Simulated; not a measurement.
# A breaking trace: apex to apex contact, between Rh (111) faces with pyramids, part 3 of 7

Aim: conductance and force as the electrodes are drawn apart.

DFT PBE, plane waves, PAW; relaxation of a junction, electrodes held but for their tips (the session's first sound run).

So far, conductance of the junction (G₀): step 3 (transmission, displacement 0 Å) 2.25.

### Step 5. The open system, displacement 0.3 Å

This step: DFT PBE, plane waves, PAW; transmission of a junction between electrodes.

The transmission is computed for this geometry in the same way.

Contents of input.yaml:

```yaml
crystal:
  lattice:
    - [8.1246569158, 0.0, 0.0]
    - [4.0623284579, 7.0361592861, 0.0]
    - [0.0, 0.0, 22.3290856394]
  atoms:
    - { symbol: Rh, position: [0.722222222, 0.722222222, 2.0e-10] }
    - { symbol: Rh, position: [0.722222222, 0.055555556, 2.0e-10] }
    - { symbol: Rh, position: [0.722222222, 0.388888889, 2.0e-10] }
    - { symbol: Rh, position: [0.055555556, 0.722222222, 2.0e-10] }
    - { symbol: Rh, position: [0.0555555557, 0.0555555557, 2.0e-10] }
    - { symbol: Rh, position: [0.0555555557, 0.3888888887, 2.0e-10] }
    - { symbol: Rh, position: [0.388888889, 0.722222222, 2.0e-10] }
    - { symbol: Rh, position: [0.3888888887, 0.0555555557, 2.0e-10] }
    - { symbol: Rh, position: [0.388888889, 0.388888889, 2.0e-10] }
    - { symbol: Rh, position: [0.8333333333, 0.8333333333, 0.0990300977] }
    - { symbol: Rh, position: [0.833333333, 0.166666667, 0.0990300977] }
    - { symbol: Rh, position: [0.833333333, 0.5, 0.0990300977] }
    - { symbol: Rh, position: [0.166666667, 0.833333333, 0.0990300977] }
    - { symbol: Rh, position: [0.1666666667, 0.1666666667, 0.0990300977] }
    - { symbol: Rh, position: [0.166666667, 0.5, 0.0990300977] }
    - { symbol: Rh, position: [0.5, 0.833333333, 0.0990300977] }
    - { symbol: Rh, position: [0.5, 0.166666667, 0.0990300977] }
    - { symbol: Rh, position: [0.5, 0.5, 0.0990300977] }
    - { symbol: Rh, position: [0.9444444443, 0.9444444443, 0.1980601952] }
    - { symbol: Rh, position: [0.944444444, 0.277777778, 0.1980601952] }
    - { symbol: Rh, position: [0.9444444443, 0.6111111113, 0.1980601952] }
    - { symbol: Rh, position: [0.277777778, 0.944444444, 0.1980601952] }
    - { symbol: Rh, position: [0.277777778, 0.277777778, 0.1980601952] }
    - { symbol: Rh, position: [0.277777778, 0.611111111, 0.1980601952] }
    - { symbol: Rh, position: [0.6111111113, 0.9444444443, 0.1980601952] }
    - { symbol: Rh, position: [0.611111111, 0.277777778, 0.1980601952] }
    - { symbol: Rh, position: [0.611111111, 0.611111111, 0.1980601952] }
    - { symbol: Rh, position: [0.3952089319, 0.3952089319, 0.2928135273] }
    - { symbol: Rh, position: [0.7095821363, 0.3952089319, 0.2928135273] }
    - { symbol: Rh, position: [0.3952089319, 0.7095821363, 0.2928135273] }
    - { symbol: Rh, position: [0.5, 0.5, 0.3876758858] }
    - { symbol: Rh, position: [0.5, 0.5, 0.5132940166] }
    - { symbol: Rh, position: [0.6047910681, 0.6047910681, 0.6081563751] }
    - { symbol: Rh, position: [0.2904178637, 0.6047910681, 0.6081563751] }
    - { symbol: Rh, position: [0.6047910681, 0.2904178637, 0.6081563751] }
    - { symbol: Rh, position: [0.388888889, 0.388888889, 0.7029097072] }
    - { symbol: Rh, position: [0.388888889, 0.722222222, 0.7029097072] }
    - { symbol: Rh, position: [0.3888888887, 0.0555555557, 0.7029097072] }
    - { symbol: Rh, position: [0.722222222, 0.388888889, 0.7029097072] }
    - { symbol: Rh, position: [0.722222222, 0.722222222, 0.7029097072] }
    - { symbol: Rh, position: [0.722222222, 0.055555556, 0.7029097072] }
    - { symbol: Rh, position: [0.0555555557, 0.3888888887, 0.7029097072] }
    - { symbol: Rh, position: [0.055555556, 0.722222222, 0.7029097072] }
    - { symbol: Rh, position: [0.0555555557, 0.0555555557, 0.7029097072] }
    - { symbol: Rh, position: [0.5, 0.5, 0.8019398047] }
    - { symbol: Rh, position: [0.5, 0.833333333, 0.8019398047] }
    - { symbol: Rh, position: [0.5, 0.166666667, 0.8019398047] }
    - { symbol: Rh, position: [0.833333333, 0.5, 0.8019398047] }
    - { symbol: Rh, position: [0.8333333333, 0.8333333333, 0.8019398047] }
    - { symbol: Rh, position: [0.833333333, 0.166666667, 0.8019398047] }
    - { symbol: Rh, position: [0.166666667, 0.5, 0.8019398047] }
    - { symbol: Rh, position: [0.166666667, 0.833333333, 0.8019398047] }
    - { symbol: Rh, position: [0.1666666667, 0.1666666667, 0.8019398047] }
    - { symbol: Rh, position: [0.611111111, 0.611111111, 0.9009699022] }
    - { symbol: Rh, position: [0.6111111113, 0.9444444443, 0.9009699022] }
    - { symbol: Rh, position: [0.611111111, 0.277777778, 0.9009699022] }
    - { symbol: Rh, position: [0.9444444443, 0.6111111113, 0.9009699022] }
    - { symbol: Rh, position: [0.9444444443, 0.9444444443, 0.9009699022] }
    - { symbol: Rh, position: [0.944444444, 0.277777778, 0.9009699022] }
    - { symbol: Rh, position: [0.277777778, 0.611111111, 0.9009699022] }
    - { symbol: Rh, position: [0.277777778, 0.944444444, 0.9009699022] }
    - { symbol: Rh, position: [0.277777778, 0.277777778, 0.9009699022] }
kpoints:
  mp_grid: { grid: [4, 4, 1] }
scf:
  occupations: { method: fermi_dirac, width: 0.1 }
hamiltonian:
  xc: pbe
output:
  transmission:
    leads: [[53, 0]]
    e_range: [-0.42, 0.42]
    de: 0.035
    kmesh: [4, 4]
  write_potential: true
  write_density: true
  volumetric_format: npy
```

Started as:

```bash
dft run input.yaml --threads 16 --pin off --max-ram 61440MiB --backend cuda --events-out ev --progress --plain --runs-dir out --max-vram 78GiB
```

Numbers of over 12 decimals in the logs are rounded to 6 here.

Output:

```text
[...]
Crystal: 62 atoms, lattice volume = 1276.473 Å³
Basis set: ecut = 420 eV, 24945 PW (Γ)
Bands: 633, of which v1, the nominal top of the filled ones, is band 527 counted from 1 (526 counted from 0)
Symmetry: 12 space group operations
[...]
k-points: 4 of 16
[...]
SCF iter   1: F=—  HF=-396957.544649 eV  |F-HF|=—  |Δ(HF+E_count)|=         —  Δρ=1.24e-2  dr2=7.12e0  ethr=1.77e-3  ⟨swp⟩=6.0  Hψ=8403  notcnv=0  defer=93
[...]
SCF iter   6: F=—  HF=-396957.330440 eV  |F-HF|=—  |Δ(HF+E_count)|=   1.69e-2  Δρ=7.37e-5  dr2=1.86e-4  ethr=1.17e-7  ⟨swp⟩=2.0  Hψ=3503  notcnv=0  defer=130
[...]
SCF iter   8: F=—  HF=-396957.337190 eV  |F-HF|=—  |Δ(HF+E_count)|=   6.72e-3  Δρ=7.65e-6  dr2=1.23e-6  ethr=1.51e-9  ⟨swp⟩=2.0  Hψ=3763  notcnv=0  defer=120
[...]
SCF iter  10: F=-396957.337190 eV  HF=-396957.337190 eV  |F-HF|=2.75e-8  |Δ(HF+E_count)|=   2.08e-8  Δρ=1.16e-6  dr2=4.75e-8  ethr=9.49e-12  ⟨swp⟩=12.0  Hψ=7465  notcnv=0
SCF 1 converged in 10 iterations: F = -396957.337190 eV  dr2 = 4.75e-8
[...]
transmission: 39 of 160 steps passed
transmission: 51 of 160 steps passed
[...]
transmission: 160 of 160 steps passed
[...]
SCF converged after 10 iterations
[...]
--- Transmission ---
  basis      : 499 plane waves across, 40 finite elements along
  points     : 4, standing for a mesh of 4 x 4
  on the GPU : 4 of these points
[...]
filled         : 19.6 meV under the level at which it is neutral
    channels       : 1.462500e1 a spin
[...]
junction   : crystal 0 to crystal 0, -0.41 to 19.71 Å
    transmission   : 1.623666e0 a spin
[...]
resistance     : 4.1151e-3 Ω µm² beyond half of each lead's own
```

Elapsed: 2 min, on 1 × NVIDIA GB200 with 16 threads of Arm Neoverse V2, shared host; peak memory 6.2 GiB; 15 min of CPU time.

This step gave:

* energy at zero smearing: -396955.6884 eV
* transmission at the energy nearest the Fermi level, one spin: 1.624
* step of the lead's Hamiltonian: 26.1 meV
* conductance of the junction: 1.599 G₀
* conductance of the bulk lead, a 3×3 cell, mean over the mesh: 14.72 G₀

The transmission, one spin by energy, zero at the Fermi level:

```csv
energy (eV),"transmission, one spin"
-0.420,2.12
-0.350,1.68
-0.280,1.70
-0.210,1.60
-0.175,1.45
-0.105,1.44
-0.035,1.50
0.000,1.62
0.035,1.47
0.105,2.37
0.175,2.20
0.210,2.20
0.245,2.64
0.280,2.49
0.350,2.55
0.420,2.29
```

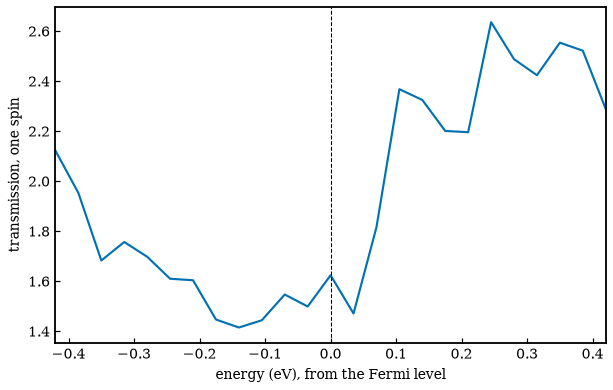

Transmission, one spin, plotted against energy.

The conductance is 1.60 G₀. The conductance is 0.71 times that of the last run that gave one. The lead's Hamiltonian steps by 26.1 meV, which the program calls too much for a lead. The largest term of the program's error estimate is 43 %, from band edges of the leads and from resonances.

### Step 6. Relaxation of the scattering region, displacement 0.6 Å

This step: DFT PBE, plane waves, PAW; relaxation of a junction, electrodes held but for their tips.

The electrodes are moved to a displacement of 0.6 Å, starting from the last relaxed geometry, with the added length put in thirds behind each tip atom and into one gap between the tips; the free atoms then relax.

The cell differs from the one that the last finished run ended in (c 22.329 → 22.629 Å).

Contents of input.yaml:

```yaml
crystal:
  lattice:
    - [8.1246569158, 0.0, 0.0]
    - [4.0623284579, 7.0361592861, 0.0]
    - [0.0, 0.0, 22.6290856394]
  atoms:
    - { symbol: Rh, position: [0.722222222, 0.722222222, 0.0] }
    - { symbol: Rh, position: [0.722222222, 0.055555556, 0.0] }
    - { symbol: Rh, position: [0.722222222, 0.388888889, 0.0] }
    - { symbol: Rh, position: [0.055555556, 0.722222222, 0.0] }
    - { symbol: Rh, position: [0.055555556, 0.055555556, 0.0] }
    - { symbol: Rh, position: [0.055555556, 0.388888889, 0.0] }
    - { symbol: Rh, position: [0.388888889, 0.722222222, 0.0] }
    - { symbol: Rh, position: [0.388888889, 0.055555556, 0.0] }
    - { symbol: Rh, position: [0.388888889, 0.388888889, 0.0] }
    - { symbol: Rh, position: [0.833333333, 0.833333333, 0.097717229] }
    - { symbol: Rh, position: [0.833333333, 0.166666667, 0.097717229] }
    - { symbol: Rh, position: [0.833333333, 0.5, 0.097717229] }
    - { symbol: Rh, position: [0.166666667, 0.833333333, 0.097717229] }
    - { symbol: Rh, position: [0.166666667, 0.166666667, 0.097717229] }
    - { symbol: Rh, position: [0.166666667, 0.5, 0.097717229] }
    - { symbol: Rh, position: [0.5, 0.833333333, 0.097717229] }
    - { symbol: Rh, position: [0.5, 0.166666667, 0.097717229] }
    - { symbol: Rh, position: [0.5, 0.5, 0.097717229] }
    - { symbol: Rh, position: [0.944444444, 0.944444444, 0.195434457] }
    - { symbol: Rh, position: [0.944444444, 0.277777778, 0.195434457] }
    - { symbol: Rh, position: [0.944444444, 0.611111111, 0.195434457] }
    - { symbol: Rh, position: [0.277777778, 0.944444444, 0.195434457] }
    - { symbol: Rh, position: [0.277777778, 0.277777778, 0.195434457] }
    - { symbol: Rh, position: [0.277777778, 0.611111111, 0.195434457] }
    - { symbol: Rh, position: [0.611111111, 0.944444444, 0.195434457] }
    - { symbol: Rh, position: [0.611111111, 0.277777778, 0.195434457] }
    - { symbol: Rh, position: [0.611111111, 0.611111111, 0.195434457] }
    - { symbol: Rh, position: [0.395208932, 0.395208932, 0.288931618] }
    - { symbol: Rh, position: [0.709582136, 0.395208932, 0.288931618] }
    - { symbol: Rh, position: [0.395208932, 0.709582136, 0.288931618] }
    - { symbol: Rh, position: [0.5, 0.5, 0.386955452] }
    - { symbol: Rh, position: [0.5, 0.5, 0.51532732] }
    - { symbol: Rh, position: [0.604791068, 0.604791068, 0.613351154] }
    - { symbol: Rh, position: [0.290417864, 0.604791068, 0.613351154] }
    - { symbol: Rh, position: [0.604791068, 0.290417864, 0.613351154] }
    - { symbol: Rh, position: [0.388888889, 0.388888889, 0.706848315] }
    - { symbol: Rh, position: [0.388888889, 0.722222222, 0.706848315] }
    - { symbol: Rh, position: [0.388888889, 0.055555556, 0.706848315] }
    - { symbol: Rh, position: [0.722222222, 0.388888889, 0.706848315] }
    - { symbol: Rh, position: [0.722222222, 0.722222222, 0.706848315] }
    - { symbol: Rh, position: [0.722222222, 0.055555556, 0.706848315] }
    - { symbol: Rh, position: [0.055555556, 0.388888889, 0.706848315] }
    - { symbol: Rh, position: [0.055555556, 0.722222222, 0.706848315] }
    - { symbol: Rh, position: [0.055555556, 0.055555556, 0.706848315] }
    - { symbol: Rh, position: [0.5, 0.5, 0.804565543] }
    - { symbol: Rh, position: [0.5, 0.833333333, 0.804565543] }
    - { symbol: Rh, position: [0.5, 0.166666667, 0.804565543] }
    - { symbol: Rh, position: [0.833333333, 0.5, 0.804565543] }
    - { symbol: Rh, position: [0.833333333, 0.833333333, 0.804565543] }
    - { symbol: Rh, position: [0.833333333, 0.166666667, 0.804565543] }
    - { symbol: Rh, position: [0.166666667, 0.5, 0.804565543] }
    - { symbol: Rh, position: [0.166666667, 0.833333333, 0.804565543] }
    - { symbol: Rh, position: [0.166666667, 0.166666667, 0.804565543] }
    - { symbol: Rh, position: [0.611111111, 0.611111111, 0.902282771] }
    - { symbol: Rh, position: [0.611111111, 0.944444444, 0.902282771] }
    - { symbol: Rh, position: [0.611111111, 0.277777778, 0.902282771] }
    - { symbol: Rh, position: [0.944444444, 0.611111111, 0.902282771] }
    - { symbol: Rh, position: [0.944444444, 0.944444444, 0.902282771] }
    - { symbol: Rh, position: [0.944444444, 0.277777778, 0.902282771] }
    - { symbol: Rh, position: [0.277777778, 0.611111111, 0.902282771] }
    - { symbol: Rh, position: [0.277777778, 0.944444444, 0.902282771] }
    - { symbol: Rh, position: [0.277777778, 0.277777778, 0.902282771] }
kpoints:
  mp_grid: { grid: [2, 2, 1] }
scf:
  occupations: { method: fermi_dirac, width: 0.1 }
hamiltonian:
  xc: pbe
relax:
  constraints:
    - { sites: [0, 1, 2, 3, 4, 5, 6, 7, 8, 9, 10, 11, 12, 13, 14, 15, 16, 17, 18, 19, 20, 21, 22, 23, 24, 25, 26, 35, 36, 37, 38, 39, 40, 41, 42, 43, 44, 45, 46, 47, 48, 49, 50, 51, 52, 53, 54, 55, 56, 57, 58, 59, 60, 61] }
  f_tol: 0.05
  max_steps: 45
```

Output:

```text
[...]
Crystal: 62 atoms, lattice volume = 1293.623 Å³
Basis set: ecut = 420 eV, 25293 PW (Γ), exchange–correlation on 120×120×320 points (8 copies of the dense FFT grid, shifted against one another)
Bands: 633, of which v1, the nominal top of the filled ones, is band 527 counted from 1 (526 counted from 0)
Symmetry: 12 space group operations
[...]
k-points: 2 of 4
[...]
- { symbol: Rh, position: [0.388889, 0.055556, 3.548387272855532e-10] }
    - { symbol: Rh, position: [0.388889, 0.388889, 3.548387272855532e-10] }
    - { symbol: Rh, position: [0.833333, 0.833333, 0.097717] }
    - { symbol: Rh, position: [0.833333333, 0.166667, 0.097717] }
    - { symbol: Rh, position: [0.833333, 0.500000, 0.097717] }
[...]
- { symbol: Rh, position: [0.944444, 0.277778, 0.902283] }
    - { symbol: Rh, position: [0.277777778, 0.611111, 0.902283] }
    - { symbol: Rh, position: [0.277778, 0.944444, 0.902283] }
    - { symbol: Rh, position: [0.277778, 0.277778, 0.902283] }
[key lines of the parts left out:]
SCF converged after 4 iterations
```

Run time: 5.1 s. Hardware: 1 × NVIDIA GB200 with 16 threads; peak memory 1.5 GiB; 11 s of CPU time.

The steps of the relaxation:

```csv
step,energy less that of the first step (eV),largest force component (eV/Å)
1,0.0000,0.8454
2,-0.1456,0.2768
3,-0.1475,0.2561
4,-0.1578,0.0083
5,-0.1578,0.0076
```

The run keeps the 12 symmetry operations that it works with, so distortions that break them were not tested.

The atoms that moved most (Å):

| atom | dx | dy | dz | length |
| --- | --- | --- | --- | --- |
| Rh31 | 0.000 | 0.000 | -0.165 | 0.165 |
| Rh32 | 0.000 | 0.000 | 0.165 | 0.165 |
| Rh29 | 0.002 | -0.001 | -0.017 | 0.017 |
| Rh28 | -0.002 | -0.001 | -0.017 | 0.017 |
| Rh30 | 0.000 | 0.003 | -0.017 | 0.017 |
| Rh35 | 0.000 | -0.003 | 0.017 | 0.017 |
| Rh34 | -0.002 | 0.001 | 0.017 | 0.017 |
| Rh33 | 0.002 | 0.001 | 0.017 | 0.017 |

The largest force component on a free atom ends at 0.008 eV/Å, under the limit of 0.05. The apex atoms end 3.24 Å apart.

### Step 7. Transmission, displacement 0.6 Å

This step: DFT PBE, plane waves, PAW; transmission of a junction between electrodes.

The transmission is computed for this geometry in the same way.

Contents of input.yaml:

```yaml
crystal:
  lattice:
    - [8.1246569158, 0.0, 0.0]
    - [4.0623284579, 7.0361592861, 0.0]
    - [0.0, 0.0, 22.6290856394]
  atoms:
    - { symbol: Rh, position: [0.722222222, 0.722222222, 4.0e-10] }
    - { symbol: Rh, position: [0.722222222, 0.055555556, 4.0e-10] }
    - { symbol: Rh, position: [0.722222222, 0.388888889, 4.0e-10] }
    - { symbol: Rh, position: [0.055555556, 0.722222222, 4.0e-10] }
    - { symbol: Rh, position: [0.0555555557, 0.0555555557, 4.0e-10] }
    - { symbol: Rh, position: [0.0555555557, 0.3888888887, 4.0e-10] }
    - { symbol: Rh, position: [0.388888889, 0.722222222, 4.0e-10] }
    - { symbol: Rh, position: [0.3888888887, 0.0555555557, 4.0e-10] }
    - { symbol: Rh, position: [0.388888889, 0.388888889, 4.0e-10] }
    - { symbol: Rh, position: [0.8333333333, 0.8333333333, 0.0977172289] }
    - { symbol: Rh, position: [0.833333333, 0.166666667, 0.0977172289] }
    - { symbol: Rh, position: [0.833333333, 0.5, 0.0977172289] }
    - { symbol: Rh, position: [0.166666667, 0.833333333, 0.0977172289] }
    - { symbol: Rh, position: [0.1666666667, 0.1666666667, 0.0977172289] }
    - { symbol: Rh, position: [0.166666667, 0.5, 0.0977172289] }
    - { symbol: Rh, position: [0.5, 0.833333333, 0.0977172289] }
    - { symbol: Rh, position: [0.5, 0.166666667, 0.0977172289] }
    - { symbol: Rh, position: [0.5, 0.5, 0.0977172289] }
    - { symbol: Rh, position: [0.9444444443, 0.9444444443, 0.1954344569] }
    - { symbol: Rh, position: [0.944444444, 0.277777778, 0.1954344569] }
    - { symbol: Rh, position: [0.9444444443, 0.6111111113, 0.1954344569] }
    - { symbol: Rh, position: [0.277777778, 0.944444444, 0.1954344569] }
    - { symbol: Rh, position: [0.277777778, 0.277777778, 0.1954344569] }
    - { symbol: Rh, position: [0.277777778, 0.611111111, 0.1954344569] }
    - { symbol: Rh, position: [0.6111111113, 0.9444444443, 0.1954344569] }
    - { symbol: Rh, position: [0.611111111, 0.277777778, 0.1954344569] }
    - { symbol: Rh, position: [0.611111111, 0.611111111, 0.1954344569] }
    - { symbol: Rh, position: [0.3950243802, 0.3950243802, 0.2881922793] }
    - { symbol: Rh, position: [0.7099512396, 0.3950243802, 0.2881922793] }
    - { symbol: Rh, position: [0.3950243802, 0.7099512396, 0.2881922793] }
    - { symbol: Rh, position: [0.5, 0.5, 0.3796452188] }
    - { symbol: Rh, position: [0.5, 0.5, 0.5226375529] }
    - { symbol: Rh, position: [0.6049756198, 0.6049756198, 0.6140904924] }
    - { symbol: Rh, position: [0.2900487604, 0.6049756198, 0.6140904924] }
    - { symbol: Rh, position: [0.6049756198, 0.2900487604, 0.6140904924] }
    - { symbol: Rh, position: [0.388888889, 0.388888889, 0.7068483149] }
    - { symbol: Rh, position: [0.388888889, 0.722222222, 0.7068483149] }
    - { symbol: Rh, position: [0.3888888887, 0.0555555557, 0.7068483149] }
    - { symbol: Rh, position: [0.722222222, 0.388888889, 0.7068483149] }
    - { symbol: Rh, position: [0.722222222, 0.722222222, 0.7068483149] }
    - { symbol: Rh, position: [0.722222222, 0.055555556, 0.7068483149] }
    - { symbol: Rh, position: [0.0555555557, 0.3888888887, 0.7068483149] }
    - { symbol: Rh, position: [0.055555556, 0.722222222, 0.7068483149] }
    - { symbol: Rh, position: [0.0555555557, 0.0555555557, 0.7068483149] }
    - { symbol: Rh, position: [0.5, 0.5, 0.8045655429] }
    - { symbol: Rh, position: [0.5, 0.833333333, 0.8045655429] }
    - { symbol: Rh, position: [0.5, 0.166666667, 0.8045655429] }
    - { symbol: Rh, position: [0.833333333, 0.5, 0.8045655429] }
    - { symbol: Rh, position: [0.8333333333, 0.8333333333, 0.8045655429] }
    - { symbol: Rh, position: [0.833333333, 0.166666667, 0.8045655429] }
    - { symbol: Rh, position: [0.166666667, 0.5, 0.8045655429] }
    - { symbol: Rh, position: [0.166666667, 0.833333333, 0.8045655429] }
    - { symbol: Rh, position: [0.1666666667, 0.1666666667, 0.8045655429] }
    - { symbol: Rh, position: [0.611111111, 0.611111111, 0.9022827714] }
    - { symbol: Rh, position: [0.6111111113, 0.9444444443, 0.9022827714] }
    - { symbol: Rh, position: [0.611111111, 0.277777778, 0.9022827714] }
    - { symbol: Rh, position: [0.9444444443, 0.6111111113, 0.9022827714] }
    - { symbol: Rh, position: [0.9444444443, 0.9444444443, 0.9022827714] }
    - { symbol: Rh, position: [0.944444444, 0.277777778, 0.9022827714] }
    - { symbol: Rh, position: [0.277777778, 0.611111111, 0.9022827714] }
    - { symbol: Rh, position: [0.277777778, 0.944444444, 0.9022827714] }
    - { symbol: Rh, position: [0.277777778, 0.277777778, 0.9022827714] }
kpoints:
  mp_grid: { grid: [4, 4, 1] }
scf:
  occupations: { method: fermi_dirac, width: 0.1 }
hamiltonian:
  xc: pbe
output:
  transmission:
    leads: [[53, 0]]
    e_range: [-0.42, 0.42]
    de: 0.035
    kmesh: [4, 4]
  write_potential: true
  write_density: true
  volumetric_format: npy
```

Output:

```text
[...]
Crystal: 62 atoms, lattice volume = 1293.623 Å³
Basis set: ecut = 420 eV, 25293 PW (Γ)
Bands: 633, of which v1, the nominal top of the filled ones, is band 527 counted from 1 (526 counted from 0)
Symmetry: 12 space group operations
[...]
k-points: 4 of 16
[...]
transmission: 160 of 160 steps passed
[...]
SCF converged after 10 iterations
[...]
--- Transmission ---
  basis      : 499 plane waves across, 40 finite elements along
  points     : 4, standing for a mesh of 4 x 4
  on the GPU : 4 of these points
[...]
filled         : 20.5 meV under the level at which it is neutral
    channels       : 1.462500e1 a spin
[...]
junction   : crystal 0 to crystal 0, -0.41 to 20.01 Å
    transmission   : 1.145745e0 a spin
[...]
resistance     : 6.2253e-3 Ω µm² beyond half of each lead's own
```

Elapsed: 1.9 min, on 1 × NVIDIA GB200 with 16 threads; peak memory 6.2 GiB; 15 min of CPU time.

The conductance is 1.10 G₀. The conductance is 0.69 times that of the last run that gave one. The lead's Hamiltonian steps by 27.4 meV, which the program calls too much for a lead. The largest term of the program's error estimate is over 1000 %, from the steps of its leads' Hamiltonians or their offsets.

[end of part 3 of 7]

[Logs are printed without paths, hosts, clocks, repeated set-up lines and the standing remarks that a program may print on its own settings, such as how far it seeks lower states.]

[Hosts, paths, dates, database ids (printed as entryN), source tags and the programs' standing remarks are cut or masked in the printed files.]
